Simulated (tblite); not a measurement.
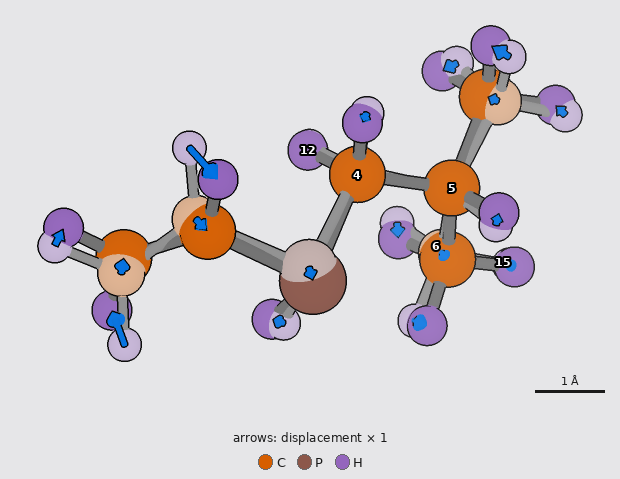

A relaxation of C6H13P. The starting structure is drawn faded, the final one solid; blue arrows show the displacements, at their true length. The two geometries are superimposed by the best rigid fit.

A ball-and-stick model, seen at a tilt.

All numbers below come from tblite 0.8.0, GFN2-xTB geometry optimisation, gas phase. 

> Atoms of which element are displaced furthest, and by how much?

Hydrogen: up to 0.84 Å, against 0.29 Å for carbon.

> Describe the change and its energy.

The energy falls by 0.122 eV in 104 geometry steps. The atom that moves furthest after the best rigid fit is an H atom (0.84 Å). By element the largest moves are H 0.84 Å, C 0.29 Å, P 0.23 Å. Among the contacts that change: C–P 1.845 → 1.816 Å, H–P 1.419 → 1.400 Å, C–C 1.341 → 1.323 Å, C–C 1.542 → 1.529 Å. Among the angles between lasting bonds that change: P–C–H 120.5° → 114.2°, C–C–P 119.7° → 125.2°, C–P–H 99.2° → 95.1°. Among other motions, groups turn about C–P by about 25°.

Run time: the GFN2-xTB geometry optimisation behind this (20 atoms in its input) took 0.59 s on one thread of Intel Xeon 6975P-C, with a peak memory of 0.18 GiB. The host was shared with other jobs, which can slow a run.
